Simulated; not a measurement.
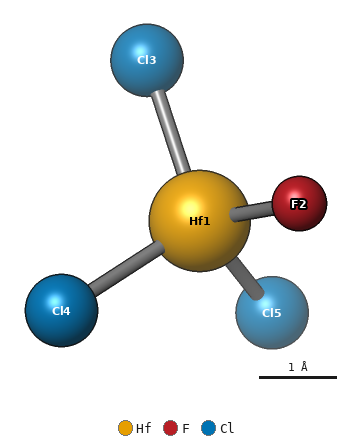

*The structure as given in the input (ball-and-stick view, seen at a tilt; atoms are numbered from 1 in the order of the input). Sticks mark near contacts.*

Bond lengths as drawn: Cl–Hf 2.34 Å and F–Hf 1.90 Å.

## HfCl3F: molecular dynamics (part 1 of 3)

- system: HfCl3F
- method: RKS PBE/def2-SVP

It belongs to a series of runs on one base structure; here: dynamics from the start. Figures and captions count atoms from 1; the log counts them from 0 in places.

## Input
```yaml
crystal:
  periodic: [false, false, false]
  atoms:
    - { symbol: Hf, position_ang: [0.000412, 0.0, -0.035581] }
    - { symbol: F, position_ang: [0.000128, 0.0, 1.866128] }
    - { symbol: Cl, position_ang: [2.220463, 0.0, -0.789222] }
    - { symbol: Cl, position_ang: [-1.109202, 1.922745, -0.789462] }
    - { symbol: Cl, position_ang: [-1.109202, -1.922745, -0.789462] }
basis:
  gaussian: { orbitals: def2-SVP }
hamiltonian:
  xc: pbe
md:
  timestep: 1.0
  n_steps: 150
  ensemble: nve
  temperature: 300.0
  initial_velocities: maxwell_boltzmann
  seed: 917654
```

Launched with:
```bash
dft run input.yaml --threads 1 --pin off --max-ram 2048MiB --backend cpu --events-out ev --progress --plain --runs-dir out
```

## Output
```
Engine: dft, aarch64-unknown-linux-gnu
Functional definition: PBE
  parameter kappa = 0.804
  parameter beta = 0.06672455060314922
  exchange = pbe_x(kappa = kappa, mu = beta*pi^2/3)
  correlation = pbe_c(beta = beta)
1047 factors; their error is unknown
mean field evaluation 1: about -41566.9100 eV, gradient 3.8e1 eV
mean field evaluation 2: about -41529.6870 eV, gradient 1.6e2 eV
mean field evaluation 4: about -41569.3689 eV, gradient 6.8e0 eV
mean field evaluation 8: about -41569.4614 eV, gradient 1.2e-1 eV
mean field evaluation 16: about -41569.3669 eV, gradient 1.0e-4 eV
mean field -41569.36689633 eV, -1527.6460567112 hartree, gradient 3.3e-5 eV, S^2 0.000000; 0 other end points of the search recorded, 0 dependent functions left out
the calculation of the forces begins
reference -41569.36696867 eV, -1527.6460593695 hartree; 36, 36 occupied and 64, 64 virtual orbitals, 1047 factors
md step     0: t =     0.00 fs  T =   300.0 K  F+E_penalty+E_count = -41569.36689633 eV  E_kin = 0.116334 eV  conserved = -41569.25056233 eV  (29 SCF iters)
these checks for a lower state are left out or cut short: starts, cluster_reference, orbital_swaps, neighbouring_geometries, increment
1047 factors; their error is unknown
mean field -41569.36545666 eV, -1527.6460038043 hartree, gradient 9.2e-6 eV, S^2 0.000000; 0 other end points of the search recorded, 0 dependent functions left out
the calculation of the forces begins
reference -41569.36552908 eV, -1527.6460064656 hartree; 36, 36 occupied and 64, 64 virtual orbitals, 1047 factors
md step     1: t =     1.00 fs  T =   296.3 K  F+E_penalty+E_count = -41569.36545666 eV  E_kin = 0.114909 eV  conserved = -41569.25054727 eV  (31 SCF iters)
[... from here on the SCF iterations and repeated set-up lines of each step are left out, up to the last step ...]
md step     2: t =     2.00 fs  T =   285.9 K  F+E_penalty+E_count = -41569.36138883 eV  E_kin = 0.110865 eV  conserved = -41569.25052410 eV  (31 SCF iters)
md step     3: t =     3.00 fs  T =   269.6 K  F+E_penalty+E_count = -41569.35502369 eV  E_kin = 0.104529 eV  conserved = -41569.25049515 eV  (31 SCF iters)
md step     4: t =     4.00 fs  T =   248.4 K  F+E_penalty+E_count = -41569.34678888 eV  E_kin = 0.096326 eV  conserved = -41569.25046259 eV  (31 SCF iters)
md step     5: t =     5.00 fs  T =   223.7 K  F+E_penalty+E_count = -41569.33717499 eV  E_kin = 0.086746 eV  conserved = -41569.25042856 eV  (31 SCF iters)
md step     6: t =     6.00 fs  T =   196.8 K  F+E_penalty+E_count = -41569.32670384 eV  E_kin = 0.076309 eV  conserved = -41569.25039461 eV  (31 SCF iters)
md step     7: t =     7.00 fs  T =   169.0 K  F+E_penalty+E_count = -41569.31590165 eV  E_kin = 0.065539 eV  conserved = -41569.25036216 eV  (31 SCF iters)
md step     8: t =     8.00 fs  T =   141.7 K  F+E_penalty+E_count = -41569.30527589 eV  E_kin = 0.054944 eV  conserved = -41569.25033226 eV  (31 SCF iters)
md step     9: t =     9.00 fs  T =   116.0 K  F+E_penalty+E_count = -41569.29529689 eV  E_kin = 0.044991 eV  conserved = -41569.25030580 eV  (31 SCF iters)
md step    10: t =    10.00 fs  T =    93.1 K  F+E_penalty+E_count = -41569.28638308 eV  E_kin = 0.036100 eV  conserved = -41569.25028343 eV  (31 SCF iters)
md step    11: t =    11.00 fs  T =    73.8 K  F+E_penalty+E_count = -41569.27888985 eV  E_kin = 0.028624 eV  conserved = -41569.25026560 eV  (31 SCF iters)
md step    12: t =    12.00 fs  T =    58.9 K  F+E_penalty+E_count = -41569.27310128 eV  E_kin = 0.022849 eV  conserved = -41569.25025265 eV  (31 SCF iters)
md step    13: t =    13.00 fs  T =    48.9 K  F+E_penalty+E_count = -41569.26922422 eV  E_kin = 0.018979 eV  conserved = -41569.25024480 eV  (31 SCF iters)
md step    14: t =    14.00 fs  T =    44.2 K  F+E_penalty+E_count = -41569.26738437 eV  E_kin = 0.017142 eV  conserved = -41569.25024216 eV  (31 SCF iters)
md step    15: t =    15.00 fs  T =    44.8 K  F+E_penalty+E_count = -41569.26762386 eV  E_kin = 0.017379 eV  conserved = -41569.25024481 eV  (31 SCF iters)
md step    16: t =    16.00 fs  T =    50.7 K  F+E_penalty+E_count = -41569.26990042 eV  E_kin = 0.019648 eV  conserved = -41569.25025271 eV  (31 SCF iters)
md step    17: t =    17.00 fs  T =    61.4 K  F+E_penalty+E_count = -41569.27408787 eV  E_kin = 0.023822 eV  conserved = -41569.25026577 eV  (31 SCF iters)
md step    18: t =    18.00 fs  T =    76.6 K  F+E_penalty+E_count = -41569.27997829 eV  E_kin = 0.029695 eV  conserved = -41569.25028376 eV  (48 SCF iters)
md step    19: t =    19.00 fs  T =    95.4 K  F+E_penalty+E_count = -41569.28728610 eV  E_kin = 0.036980 eV  conserved = -41569.25030634 eV  (31 SCF iters)
md step    20: t =    20.00 fs  T =   116.9 K  F+E_penalty+E_count = -41569.29565447 eV  E_kin = 0.045322 eV  conserved = -41569.25033297 eV  (31 SCF iters)
md step    21: t =    21.00 fs  T =   140.0 K  F+E_penalty+E_count = -41569.30466468 eV  E_kin = 0.054302 eV  conserved = -41569.25036293 eV  (31 SCF iters)
md step    22: t =    22.00 fs  T =   163.6 K  F+E_penalty+E_count = -41569.31384884 eV  E_kin = 0.063454 eV  conserved = -41569.25039516 eV  (31 SCF iters)
md step    23: t =    23.00 fs  T =   186.4 K  F+E_penalty+E_count = -41569.32270687 eV  E_kin = 0.072278 eV  conserved = -41569.25042847 eV  (31 SCF iters)
md step    24: t =    24.00 fs  T =   207.0 K  F+E_penalty+E_count = -41569.33072752 eV  E_kin = 0.080266 eV  conserved = -41569.25046121 eV  (31 SCF iters)
md step    25: t =    25.00 fs  T =   224.2 K  F+E_penalty+E_count = -41569.33741449 eV  E_kin = 0.086923 eV  conserved = -41569.25049148 eV  (31 SCF iters)
md step    26: t =    26.00 fs  T =   236.7 K  F+E_penalty+E_count = -41569.34231683 eV  E_kin = 0.091800 eV  conserved = -41569.25051710 eV  (31 SCF iters)
md step    27: t =    27.00 fs  T =   243.8 K  F+E_penalty+E_count = -41569.34506280 eV  E_kin = 0.094527 eV  conserved = -41569.25053580 eV  (31 SCF iters)
md step    28: t =    28.00 fs  T =   244.6 K  F+E_penalty+E_count = -41569.34539497 eV  E_kin = 0.094850 eV  conserved = -41569.25054538 eV  (31 SCF iters)
md step    29: t =    29.00 fs  T =   238.9 K  F+E_penalty+E_count = -41569.34320348 eV  E_kin = 0.092659 eV  conserved = -41569.25054400 eV  (31 SCF iters)
md step    30: t =    30.00 fs  T =   227.0 K  F+E_penalty+E_count = -41569.33855319 eV  E_kin = 0.088023 eV  conserved = -41569.25053049 eV  (31 SCF iters)
md step    31: t =    31.00 fs  T =   209.4 K  F+E_penalty+E_count = -41569.33170019 eV  E_kin = 0.081196 eV  conserved = -41569.25050464 eV  (31 SCF iters)
md step    32: t =    32.00 fs  T =   187.3 K  F+E_penalty+E_count = -41569.32309317 eV  E_kin = 0.072626 eV  conserved = -41569.25046737 eV  (31 SCF iters)
md step    33: t =    33.00 fs  T =   162.3 K  F+E_penalty+E_count = -41569.31335629 eV  E_kin = 0.062935 eV  conserved = -41569.25042100 eV  (31 SCF iters)
md step    34: t =    34.00 fs  T =   136.4 K  F+E_penalty+E_count = -41569.30325095 eV  E_kin = 0.052882 eV  conserved = -41569.25036920 eV  (31 SCF iters)
md step    35: t =    35.00 fs  T =   111.7 K  F+E_penalty+E_count = -41569.29361734 eV  E_kin = 0.043301 eV  conserved = -41569.25031672 eV  (31 SCF iters)
md step    36: t =    36.00 fs  T =    90.3 K  F+E_penalty+E_count = -41569.28529931 eV  E_kin = 0.035030 eV  conserved = -41569.25026894 eV  (31 SCF iters)
md step    37: t =    37.00 fs  T =    74.3 K  F+E_penalty+E_count = -41569.27906053 eV  E_kin = 0.028829 eV  conserved = -41569.25023116 eV  (31 SCF iters)
md step    38: t =    38.00 fs  T =    65.2 K  F+E_penalty+E_count = -41569.27550232 eV  E_kin = 0.025295 eV  conserved = -41569.25020781 eV  (31 SCF iters)
md step    39: t =    39.00 fs  T =    63.9 K  F+E_penalty+E_count = -41569.27499504 eV  E_kin = 0.024793 eV  conserved = -41569.25020179 eV  (31 SCF iters)
md step    40: t =    40.00 fs  T =    70.7 K  F+E_penalty+E_count = -41569.27763392 eV  E_kin = 0.027420 eV  conserved = -41569.25021420 eV  (31 SCF iters)
md step    41: t =    41.00 fs  T =    85.1 K  F+E_penalty+E_count = -41569.28322507 eV  E_kin = 0.032982 eV  conserved = -41569.25024324 eV  (31 SCF iters)
md step    42: t =    42.00 fs  T =   105.8 K  F+E_penalty+E_count = -41569.29130737 eV  E_kin = 0.041022 eV  conserved = -41569.25028575 eV  (31 SCF iters)
md step    43: t =    43.00 fs  T =   131.2 K  F+E_penalty+E_count = -41569.30120273 eV  E_kin = 0.050866 eV  conserved = -41569.25033707 eV  (31 SCF iters)
md step    44: t =    44.00 fs  T =   159.1 K  F+E_penalty+E_count = -41569.31208922 eV  E_kin = 0.061697 eV  conserved = -41569.25039178 eV  (31 SCF iters)
md step    45: t =    45.00 fs  T =   187.3 K  F+E_penalty+E_count = -41569.32308540 eV  E_kin = 0.072641 eV  conserved = -41569.25044452 eV  (31 SCF iters)
md step    46: t =    46.00 fs  T =   213.6 K  F+E_penalty+E_count = -41569.33333398 eV  E_kin = 0.082843 eV  conserved = -41569.25049068 eV  (31 SCF iters)
md step    47: t =    47.00 fs  T =   236.1 K  F+E_penalty+E_count = -41569.34207471 eV  E_kin = 0.091548 eV  conserved = -41569.25052671 eV  (31 SCF iters)
md step    48: t =    48.00 fs  T =   253.1 K  F+E_penalty+E_count = -41569.34869991 eV  E_kin = 0.098149 eV  conserved = -41569.25055076 eV  (31 SCF iters)
md step    49: t =    49.00 fs  T =   263.6 K  F+E_penalty+E_count = -41569.35278801 eV  E_kin = 0.102226 eV  conserved = -41569.25056197 eV  (48 SCF iters)
md step    50: t =    50.00 fs  T =   267.0 K  F+E_penalty+E_count = -41569.35411749 eV  E_kin = 0.103557 eV  conserved = -41569.25056094 eV  (31 SCF iters)
md step    51: t =    51.00 fs  T =   263.3 K  F+E_penalty+E_count = -41569.35266148 eV  E_kin = 0.102113 eV  conserved = -41569.25054893 eV  (31 SCF iters)
md step    52: t =    52.00 fs  T =   252.8 K  F+E_penalty+E_count = -41569.34856894 eV  E_kin = 0.098041 eV  conserved = -41569.25052789 eV  (31 SCF iters)
md step    53: t =    53.00 fs  T =   236.3 K  F+E_penalty+E_count = -41569.34213531 eV  E_kin = 0.091636 eV  conserved = -41569.25049975 eV  (31 SCF iters)
md step    54: t =    54.00 fs  T =   214.8 K  F+E_penalty+E_count = -41569.33376952 eV  E_kin = 0.083302 eV  conserved = -41569.25046741 eV  (31 SCF iters)
md step    55: t =    55.00 fs  T =   189.6 K  F+E_penalty+E_count = -41569.32395678 eV  E_kin = 0.073524 eV  conserved = -41569.25043272 eV  (31 SCF iters)
md step    56: t =    56.00 fs  T =   162.0 K  F+E_penalty+E_count = -41569.31322596 eV  E_kin = 0.062828 eV  conserved = -41569.25039757 eV  (31 SCF iters)
md step    57: t =    57.00 fs  T =   133.5 K  F+E_penalty+E_count = -41569.30211911 eV  E_kin = 0.051756 eV  conserved = -41569.25036359 eV  (31 SCF iters)
md step    58: t =    58.00 fs  T =   105.3 K  F+E_penalty+E_count = -41569.29116540 eV  E_kin = 0.040833 eV  conserved = -41569.25033197 eV  (31 SCF iters)
md step    59: t =    59.00 fs  T =    78.8 K  F+E_penalty+E_count = -41569.28086006 eV  E_kin = 0.030556 eV  conserved = -41569.25030357 eV  (31 SCF iters)
md step    60: t =    60.00 fs  T =    55.1 K  F+E_penalty+E_count = -41569.27164825 eV  E_kin = 0.021369 eV  conserved = -41569.25027949 eV  (31 SCF iters)
md step    61: t =    61.00 fs  T =    35.2 K  F+E_penalty+E_count = -41569.26391106 eV  E_kin = 0.013651 eV  conserved = -41569.25026010 eV  (31 SCF iters)
md step    62: t =    62.00 fs  T =    19.9 K  F+E_penalty+E_count = -41569.25795684 eV  E_kin = 0.007711 eV  conserved = -41569.25024576 eV  (31 SCF iters)
md step    63: t =    63.00 fs  T =     9.7 K  F+E_penalty+E_count = -41569.25401420 eV  E_kin = 0.003777 eV  conserved = -41569.25023672 eV  (31 SCF iters)
md step    64: t =    64.00 fs  T =     5.1 K  F+E_penalty+E_count = -41569.25222747 eV  E_kin = 0.001994 eV  conserved = -41569.25023313 eV  (32 SCF iters)
md step    65: t =    65.00 fs  T =     6.2 K  F+E_penalty+E_count = -41569.25265410 eV  E_kin = 0.002419 eV  conserved = -41569.25023504 eV  (32 SCF iters)
md step    66: t =    66.00 fs  T =    12.9 K  F+E_penalty+E_count = -41569.25526361 eV  E_kin = 0.005021 eV  conserved = -41569.25024242 eV  (31 SCF iters)
md step    67: t =    67.00 fs  T =    25.0 K  F+E_penalty+E_count = -41569.25993809 eV  E_kin = 0.009683 eV  conserved = -41569.25025517 eV  (31 SCF iters)
md step    68: t =    68.00 fs  T =    41.8 K  F+E_penalty+E_count = -41569.26647430 eV  E_kin = 0.016201 eV  conserved = -41569.25027306 eV  (31 SCF iters)
md step    69: t =    69.00 fs  T =    62.6 K  F+E_penalty+E_count = -41569.27458768 eV  E_kin = 0.024292 eV  conserved = -41569.25029578 eV  (31 SCF iters)
md step    70: t =    70.00 fs  T =    86.6 K  F+E_penalty+E_count = -41569.28391851 eV  E_kin = 0.033596 eV  conserved = -41569.25032279 eV  (31 SCF iters)
md step    71: t =    71.00 fs  T =   112.7 K  F+E_penalty+E_count = -41569.29404087 eV  E_kin = 0.043687 eV  conserved = -41569.25035341 eV  (31 SCF iters)
md step    72: t =    72.00 fs  T =   139.5 K  F+E_penalty+E_count = -41569.30447479 eV  E_kin = 0.054088 eV  conserved = -41569.25038665 eV  (31 SCF iters)
md step    73: t =    73.00 fs  T =   165.8 K  F+E_penalty+E_count = -41569.31470261 eV  E_kin = 0.064281 eV  conserved = -41569.25042134 eV  (31 SCF iters)
md step    74: t =    74.00 fs  T =   190.1 K  F+E_penalty+E_count = -41569.32418929 eV  E_kin = 0.073733 eV  conserved = -41569.25045588 eV  (31 SCF iters)
md step    75: t =    75.00 fs  T =   211.3 K  F+E_penalty+E_count = -41569.33240789 eV  E_kin = 0.081919 eV  conserved = -41569.25048841 eV  (31 SCF iters)
md step    76: t =    76.00 fs  T =   227.8 K  F+E_penalty+E_count = -41569.33886951 eV  E_kin = 0.088353 eV  conserved = -41569.25051679 eV  (31 SCF iters)
md step    77: t =    77.00 fs  T =   238.8 K  F+E_penalty+E_count = -41569.34315709 eV  E_kin = 0.092618 eV  conserved = -41569.25053891 eV  (31 SCF iters)
md step    78: t =    78.00 fs  T =   243.5 K  F+E_penalty+E_count = -41569.34496032 eV  E_kin = 0.094408 eV  conserved = -41569.25055211 eV  (31 SCF iters)
md step    79: t =    79.00 fs  T =   241.3 K  F+E_penalty+E_count = -41569.34411147 eV  E_kin = 0.093557 eV  conserved = -41569.25055457 eV  (31 SCF iters)
md step    80: t =    80.00 fs  T =   232.3 K  F+E_penalty+E_count = -41569.34061480 eV  E_kin = 0.090070 eV  conserved = -41569.25054505 eV  (48 SCF iters)
md step    81: t =    81.00 fs  T =   217.0 K  F+E_penalty+E_count = -41569.33466653 eV  E_kin = 0.084144 eV  conserved = -41569.25052265 eV  (31 SCF iters)
md step    82: t =    82.00 fs  T =   196.4 K  F+E_penalty+E_count = -41569.32666243 eV  E_kin = 0.076174 eV  conserved = -41569.25048809 eV  (31 SCF iters)
md step    83: t =    83.00 fs  T =   172.1 K  F+E_penalty+E_count = -41569.31718578 eV  E_kin = 0.066742 eV  conserved = -41569.25044333 eV  (31 SCF iters)
md step    84: t =    84.00 fs  T =   145.9 K  F+E_penalty+E_count = -41569.30697515 eV  E_kin = 0.056583 eV  conserved = -41569.25039169 eV  (31 SCF iters)
md step    85: t =    85.00 fs  T =   120.0 K  F+E_penalty+E_count = -41569.29687080 eV  E_kin = 0.046533 eV  conserved = -41569.25033773 eV  (31 SCF iters)
md step    86: t =    86.00 fs  T =    96.6 K  F+E_penalty+E_count = -41569.28774275 eV  E_kin = 0.037456 eV  conserved = -41569.25028691 eV  (31 SCF iters)
md step    87: t =    87.00 fs  T =    77.8 K  F+E_penalty+E_count = -41569.28040695 eV  E_kin = 0.030162 eV  conserved = -41569.25024469 eV  (31 SCF iters)
md step    88: t =    88.00 fs  T =    65.3 K  F+E_penalty+E_count = -41569.27553995 eV  E_kin = 0.025324 eV  conserved = -41569.25021560 eV  (31 SCF iters)
md step    89: t =    89.00 fs  T =    60.3 K  F+E_penalty+E_count = -41569.27360484 eV  E_kin = 0.023402 eV  conserved = -41569.25020331 eV  (30 SCF iters)
md step    90: t =    90.00 fs  T =    63.4 K  F+E_penalty+E_count = -41569.27479735 eV  E_kin = 0.024588 eV  conserved = -41569.25020929 eV  (31 SCF iters)
md step    91: t =    91.00 fs  T =    74.2 K  F+E_penalty+E_count = -41569.27902302 eV  E_kin = 0.028790 eV  conserved = -41569.25023285 eV  (31 SCF iters)
md step    92: t =    92.00 fs  T =    91.9 K  F+E_penalty+E_count = -41569.28590822 eV  E_kin = 0.035637 eV  conserved = -41569.25027121 eV  (31 SCF iters)
```

Time and hardware: the PBE/def2-SVP dynamics run behind this (5 atoms in its input) took 13 min of wall time on one thread of Arm Neoverse V1, with a peak memory of 0.19 GiB. The host was shared, and the program was a development build.
